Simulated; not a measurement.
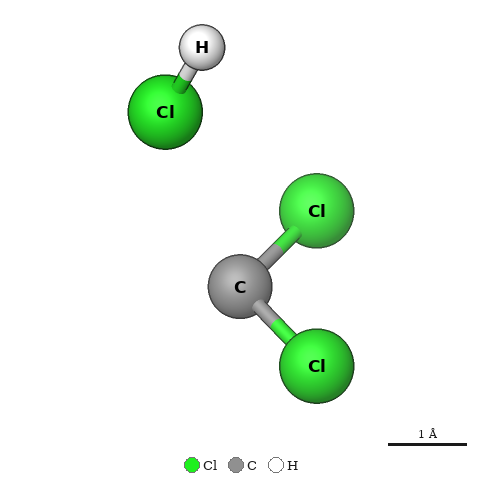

Rendered structure (ball-and-stick style).

Computed geometry: PBE0-D4/def2-TZVP optimisation. No frequency run is at hand to confirm it as a minimum.

Describe the molecule.

It has 5 atoms: 1 carbon, 1 hydrogen and 3 chlorine (CHCl₃). Judged by distances it falls into 2 fragments: CCl2, HCl. The point group is Cs. Coordination: 1 C bent.

Timing: the PBE0-D4/def2-TZVP run behind this (5 atoms in its input) took 63 s of wall time on 2 threads of Arm Neoverse V1. The host was shared, and the program was a development build.
